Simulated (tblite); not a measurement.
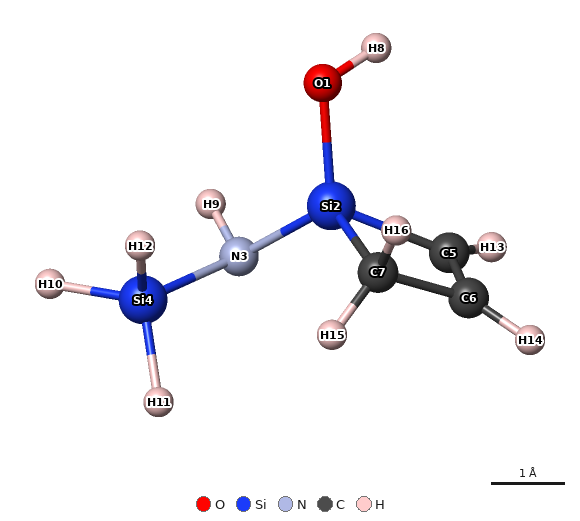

C$_{3}$H$_{9}$NOSi$_{2}$, before the relaxation. The picture is a ball-and-stick view, seen from a free direction.

Computed with GFN2-xTB geometry optimisation, gas phase (tblite).

```xyz
16

O    -0.4488   -1.7449    1.4560
Si   -0.2763   -0.6247    0.1610
N     1.2686   -0.7151   -0.7070
Si    2.4243    0.4517   -0.0106
C    -1.6719   -0.4796   -0.9870
C    -2.0803    0.7318   -0.6216
C    -1.0606    0.9640    0.4278
H    -1.1444   -2.4154    1.2710
H     1.6781   -1.6702   -0.6102
H     3.7783   -0.1073   -0.0326
H     2.3496    1.7212   -0.7389
H     2.0952    0.7245    1.4146
H    -2.0640   -1.1471   -1.7425
H    -2.8865    1.3478   -0.9783
H    -0.3901    1.8457    0.2681
H    -1.5788    1.1268    1.4188
```

Where does the relaxation end?

Answer. After 110 geometry steps the energy has fallen by 104.5 kJ/mol. The atom that moves furthest after the best rigid fit is H9 (1.23 Å). Largest moves by element: H 1.23 Å, N 0.94 Å, O 0.57 Å, C 0.42 Å, Si 0.26 Å. Among the contacts that change: Si2–C7 1.792 → 1.925 Å, O1–Si2 1.721 → 1.634 Å, Si2–C5 1.813 → 1.893 Å, Si2–N3 1.774 → 1.720 Å. Among the angles between lasting bonds that change: Si2–N3–Si4 109.9° → 129.0°, O1–Si2–N3 115.0° → 102.6°, N3–Si2–C5 111.4° → 120.5°. Among other motions, torsion angles change about O1–Si2 by about 60°.

The structure at the end:

```xyz
16

O    -0.6529   -2.1592    1.1161
Si   -0.3379   -0.7828    0.2933
N     1.3803   -0.7743    0.2219
Si    2.4435    0.4997   -0.2688
C    -1.3648   -0.3099   -1.2257
C    -1.8619    0.7869   -0.6524
C    -1.2653    0.8472    0.7285
H    -1.5591   -2.4140    1.2648
H     1.8053   -1.6006    0.6085
H     3.5938   -0.1385   -0.9133
H     1.6969    1.3518   -1.1903
H     2.8938    1.2806    0.8921
H    -1.5640   -0.6579   -2.2270
H    -2.5500    1.5136   -1.0575
H    -0.6512    1.7339    0.8779
H    -2.0142    0.8327    1.5204
```

The end point in the same view:

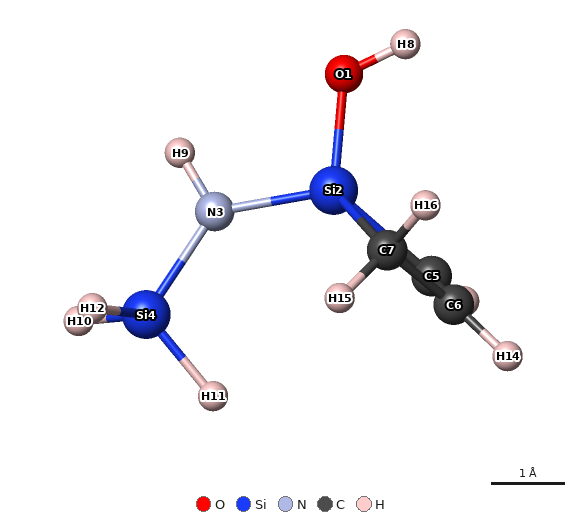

Time and hardware: the GFN2-xTB geometry optimisation behind this (16 atoms in its input) took 1.3 s of wall time on one thread of Arm Neoverse N1, with a peak memory of 0.18 GiB. The host was shared, so the time is rough.
